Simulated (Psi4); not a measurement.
# CASSCF(2,2)/def2-SVP (density fitting, density fitting for correlation, nat orbs yes, sweep point 1) run of H2Se (hydrogen selenide)

What is the energy change on altering one bond length of H2Se (hydrogen selenide) at CASSCF(2,2)/def2-SVP (density fitting, density fitting for correlation, nat orbs yes, sweep point 1)? 

The results are computed with Psi4 1.11.

1 further run of the same task is left out (it didn't finish).

## (1) The structure to begin with

H2Se: 3 atoms, total charge 0, spin state singlet. As SMILES, `[SeH2]`. The shape comes from GFN2-xTB, which is rough for such elements, and wasn't checked as a minimum.

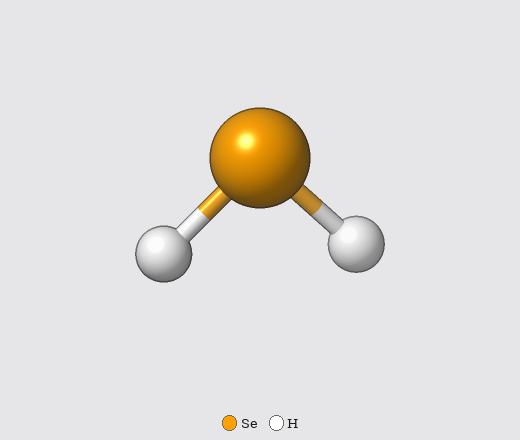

The structure, seen from a chosen angle (selenium orange, hydrogen white).

## (2) A single-point energy at CASSCF(2,2)/def2-SVP (density fitting, density fitting for correlation, nat orbs yes, sweep point 1)

h2se.inp

```
memory 1.6 GB

molecule molecule1 {
  Se     0.549910    -0.269430     0.274820
  H      0.044450     1.070610     0.141020
  H     -0.594360    -0.801190    -0.415830
  symmetry c1
}

set globals {
  basis def2-SVP
  puream true
  scf_type df
  restricted_docc [17]
  active [2]
  mcscf_type df
  mcscf_maxiter 80
  mcscf_r_convergence 0.0001
  mcscf_e_convergence 1e-06
  nat_orbs true
}

e_tot, wfn = energy("casscf", return_wfn=True)
```

The run is started by

```sh
$ psi4 -n 1 h2se.inp h2se.out
```

h2se.out:

```text
Psi4 1.11 release

   => Loading Basis Set <=

    Name: DEF2-SVP
    Role: ORBITAL
    Keyword: BASIS

         ---------------------------------------------------------
                                   SCF
                              RHF Reference
                        1 Threads,   1525 MiB Core
         ---------------------------------------------------------

  ==> Geometry <==

    Molecular point group: c1
    Full point group: Cs

    Geometry (in Angstrom), charge = 0, multiplicity = 1:

       Center              X                  Y                   Z               Mass
    ------------   -----------------  -----------------  -----------------  -----------------
         SE           0.022666097546    -0.009987354171    -0.000000000000    79.916521800000
         H           -0.484411550102     1.336107632245    -0.000000000000     1.007825032230
         H           -1.312919951643    -0.544150117952     0.000000000000     1.007825032230

  Running in c1 symmetry.

  Rotational constants: A =      8.45876  B =      7.92399  C =      4.09132 [cm^-1]
  Rotational constants: A = 253587.17128  B = 237555.38169  C = 122654.81152 [MHz]
  Nuclear repulsion =   25.273568766473524

  Charge       = 0
  Multiplicity = 1
  Electrons    = 36
  Nalpha       = 18
  Nbeta        = 18

  ==> Algorithm <==

  SCF Algorithm Type is DF.
  DIIS enabled.
  MOM disabled.
  Fractional occupation disabled.
  Guess Type is SAD.
  Energy threshold   = 1.00e-08
  Density threshold  = 1.00e-08
  Integral threshold = 1.00e-12

  ==> Primary Basis <==

  Basis Set: DEF2-SVP
    Blend: DEF2-SVP
    Number of shells: 18
    Number of basis functions: 42
    Number of Cartesian functions: 45
    Spherical Harmonics?: true
    Max angular momentum: 2

   => Loading Basis Set <=

    Name: (DEF2-SVP AUX)
    Role: JKFIT
    Keyword: DF_BASIS_SCF

  ==> Integral Setup <==

  DFHelper Memory: AOs need 0.005 GiB; user supplied 1.118 GiB.
  SCF_SUBTYPE=INCORE selected. In-core MEM_DF algorithm will be used.
  Using in-core AOs.

  ==> MemDFJK: Density-Fitted J/K Matrices <==

    J tasked:                   Yes
    K tasked:                   Yes
    wK tasked:                   No
    Memory [MiB]:              1144
    Algorithm:                 Core
    Schwarz Cutoff:           1E-12
    Mask sparsity (%):       0.0000
    Fitting Condition:        1E-10

   => Auxiliary Basis Set <=

  Basis Set: (DEF2-SVP AUX)
    Blend: DEF2-UNIVERSAL-JKFIT
    Number of shells: 72
    Number of basis functions: 302
    Number of Cartesian functions: 411
    Spherical Harmonics?: true
    Max angular momentum: 5

  Minimum eigenvalue in the overlap matrix is 2.7217073184E-02.
  Reciprocal condition number of the overlap matrix is 7.4911707834E-03.
    Using symmetric orthogonalization.

  ==> Pre-Iterations <==

  SCF Guess: Superposition of Atomic Densities via on-the-fly atomic UHF (no occupation information).

   -------------------------
    Irrep   Nso     Nmo
   -------------------------
     A         42      42
   -------------------------
    Total      42      42
   -------------------------

  ==> Iterations <==

                           Total Energy        Delta E     RMS |[F,P]|

   @DF-RHF iter SAD: -2397.73203483329007   -2.39773e+03   0.00000e+00
   @DF-RHF iter   1: -2400.20191002404226   -2.46988e+00   3.72451e-02 ADIIS/DIIS
   @DF-RHF iter   2: -2400.57342112484866   -3.71511e-01   2.22442e-02 ADIIS/DIIS
   @DF-RHF iter   3: -2400.70320293972100   -1.29782e-01   2.30504e-03 ADIIS/DIIS
   @DF-RHF iter   4: -2400.70501788969204   -1.81495e-03   1.91425e-04 ADIIS/DIIS
   @DF-RHF iter   5: -2400.70509803600407   -8.01463e-05   4.32319e-05 DIIS
   @DF-RHF iter   6: -2400.70510287043271   -4.83443e-06   6.84584e-06 DIIS
   @DF-RHF iter   7: -2400.70510295609211   -8.56594e-08   1.00344e-06 DIIS
   @DF-RHF iter   8: -2400.70510295821714   -2.12503e-09   1.12490e-07 DIIS
   @DF-RHF iter   9: -2400.70510295823851   -2.13731e-11   1.35181e-08 DIIS
   @DF-RHF iter  10: -2400.70510295824170   -3.18323e-12   2.35117e-09 DIIS
  Energy and wave function converged.

  ==> Post-Iterations <==

    Orbital Energies [Eh]
    ---------------------

    Doubly Occupied:

       1A   -460.793777     2A    -60.621465     3A    -54.238190
       4A    -54.237667     5A    -54.236856     6A     -8.903013
       7A     -6.641417     8A     -6.638419     9A     -6.632223
      10A     -2.632244    11A     -2.629802    12A     -2.622881
      13A     -2.619521    14A     -2.618878    15A     -0.931173
      16A     -0.558334    17A     -0.475780    18A     -0.355743

    Virtual:

      19A      0.149935    20A      0.163737    21A      0.454403
      22A      0.464054    23A      0.527047    24A      0.624408
      25A      0.651025    26A      0.656154    27A      0.722387
      28A      0.800632    29A      0.817924    30A      0.997248
      31A      1.173661    32A      1.686895    33A      1.753182
      34A      1.852603    35A      1.945806    36A      2.302995
      37A      2.329646    38A      3.529685    39A      3.538149
      40A      3.561012    41A      3.611515    42A      3.713709

    Final Occupation by Irrep:
              A
    DOCC [    18 ]
    NA   [    18 ]
    NB   [    18 ]

  @DF-RHF Final Energy: -2400.70510295824170

   => Energetics <=

    Nuclear Repulsion Energy =             25.2735687664735238
    One-Electron Energy =               -3395.1825777833273605
    Two-Electron Energy =                 969.2039060586122332
    Total Energy =                      -2400.7051029582416959

Computation Completed

Properties will be evaluated at   0.000000,   0.000000,   0.000000 [a0]

Properties computed using the SCF density matrix

 Multipole Moments:

 ------------------------------------------------------------------------------------
     Multipole            Electronic (a.u.)      Nuclear  (a.u.)        Total (a.u.)
 ------------------------------------------------------------------------------------

 L = 1.  Multiply by 2.5417464519 to convert [e a0] to [Debye]
 Dipole X            :          1.5862063           -1.9401519           -0.3539457
 Dipole Y            :         -0.6989267            0.8548884            0.1559617
 Dipole Z            :          0.0000000            0.0000000            0.0000000
 Magnitude           :                                                    0.3867837

 ------------------------------------------------------------------------------------

	total time  =          0 seconds =       0.00 minutes
  Constructing Basis Sets for MCSCF...

   => Loading Basis Set <=

    Name: (DEF2-SVP AUX)
    Role: JKFIT
    Keyword: DF_BASIS_SCF

         ---------------------------------------------------------
                Multi-Configurational Self-Consistent Field
                            (a 'D E T C I' module)

         ---------------------------------------------------------

   ==> Parameters <==

    EX LEVEL       =        2      H0 BLOCKSIZE  =     1000
    VAL EX LEVEL   =        0      H0 GUESS SIZE =     1000
    H0COUPLINGSIZE =        0      H0 COUPLING   =       NO
    MAXITER        =       12      NUM PRINT     =       20
    NUM ROOTS      =        1      ICORE         =        1
    PRINT LVL      =        1      FCI           =      YES
    R CONV         = 1.00e-07      MIXED         =      YES
    E CONV         = 1.00e-06      MIXED4        =      YES
    R4S            =       NO      REPL OTF      =       NO
    DIAG METHOD    =      SEM      FOLLOW ROOT   =        0
    PRECONDITIONER = DAVIDSON      UPDATE        = DAVIDSON
    S              =   0.0000      Ms0           =      YES
    GUESS VECTOR   =  H0BLOCK      OPENTYPE      =     NONE
    COLLAPSE SIZE  =        1      HD AVG        = EVANGELISTI
    MAX NUM VECS   =       13      REF SYM       =     AUTO
    IOPEN        =       NO

    EX ALLOW       =  1  1
    STATE AVERAGE  =  0(1.00)

   ==> CI Orbital and Space information <==

   ------------------------------------
               Space    Total     A
   ------------------------------------
                 Nso       42    42
                 Nmo       42    42
               Ndocc       18    18
               Nsocc        0     0
   ------------------------------------
               MCSCF Spaces
   ------------------------------------
         Frozen DOCC        0     0
     Restricted DOCC       17    17
              Active        2     2
     Restricted UOCC       23    23
         Frozen UOCC        0     0
   ------------------------------------

   ==> Setting up CI strings <==

    There are 2 alpha and 2 beta strings
    The CI space requires 4 (4.00E+00) determinants and 1 blocks

   ==> Setting up DF-MCSCF integrals <==

  DFHelper Memory: AOs need 0.005 GiB; user supplied 1.192 GiB.
  SCF_SUBTYPE=INCORE selected. In-core MEM_DF algorithm will be used.
  Using in-core AOs.

  ==> MemDFJK: Density-Fitted J/K Matrices <==

    J tasked:                   Yes
    K tasked:                   Yes
    wK tasked:                   No
    Memory [MiB]:              1220
    Algorithm:                 Core
    Schwarz Cutoff:           1E-12
    Mask sparsity (%):       0.0000
    Fitting Condition:        1E-10

   => Auxiliary Basis Set <=

  Basis Set: (DEF2-SVP AUX)
    Blend: DEF2-UNIVERSAL-JKFIT
    Number of shells: 72
    Number of basis functions: 302
    Number of Cartesian functions: 411
    Spherical Harmonics?: true
    Max angular momentum: 5

  DFHelper Memory: AOs need 0.005 GiB; user supplied 1.192 GiB.
  SCF_SUBTYPE=INCORE selected. In-core MEM_DF algorithm will be used.
  Using in-core AOs.

   ==> Starting DF-MCSCF iterations <==

           Iter         Total Energy       Delta E   Orb RMS    CI RMS  NCI NORB
   @DF-MCSCF  1:  -2400.705328240127   -2.2528e-04  5.54e-05  5.18e-14    1    1  Initial CI
   @DF-MCSCF  2:  -2400.705456856789   -1.2862e-04  3.90e-05  2.58e-16    2    1  TS
   @DF-MCSCF  3:  -2400.705460771773   -3.9150e-06  1.73e-05  6.42e-14    1    1  TS
   @DF-MCSCF  4:  -2400.705461219481   -4.4771e-07  7.58e-06  8.07e-14    1    1  TS, DIIS

          @DF-MCSCF has converged!

   @DF-MCSCF Final Energy: -2400.705461219481094

   Computing CI Natural Orbitals

   ==> Starting CI iterations <==

    H0 Block Eigenvalue = -2400.70546122

    Simultaneous Expansion Method (Block Davidson Method)
    Using 1 initial trial vectors

     Iter   Root       Total Energy       Delta E      C RMS

   @CI  0:     0  -2400.705461219482   -1.1351E+00   8.8280E-13
    Warning: Norm of correction (root 0) is < 1.0E-13
   @CI  1:     0  -2400.705461219482   0.0000E+00   3.7923E-14 c

   ==> Energetics <==

    SCF energy =         -2400.705102958241696
    Total MCSCF energy = -2400.705461219481094

   ==> MCSCF root 0 information <==

    MCSCF Root 0 energy =  -2400.705461219482459

   Active Space Natural occupation numbers:

         A   1.998786         A   0.001214

   The 4 most important determinants:

    *   1   -0.999696  (    0,    0)  18AX
    *   2    0.024642  (    1,    1)  19AX
    *   3    0.000000  (    0,    1)  18AA 19AB
    *   4    0.000000  (    1,    0)  18AB 19AA

Properties will be evaluated at   0.000000,   0.000000,   0.000000 [a0]

Properties computed using the CASSCF density matrix

 Multipole Moments:

 ------------------------------------------------------------------------------------
     Multipole            Electronic (a.u.)      Nuclear  (a.u.)        Total (a.u.)
 ------------------------------------------------------------------------------------

 L = 1.  Multiply by 2.5417464519 to convert [e a0] to [Debye]
 Dipole X            :          1.5875117           -1.9401519           -0.3526402
 Dipole Y            :         -0.6995017            0.8548884            0.1553867
 Dipole Z            :          0.0000000            0.0000000            0.0000000
 Magnitude           :                                                    0.3853571

 ------------------------------------------------------------------------------------

    Psi4 run time: 0:00:00.71
```

Wall time 1.5 s (1 thread of Intel Xeon 6975P-C (Granite Rapids), shared host); peak memory 0.21 GiB.

(Part 1 of 2 ends here.)
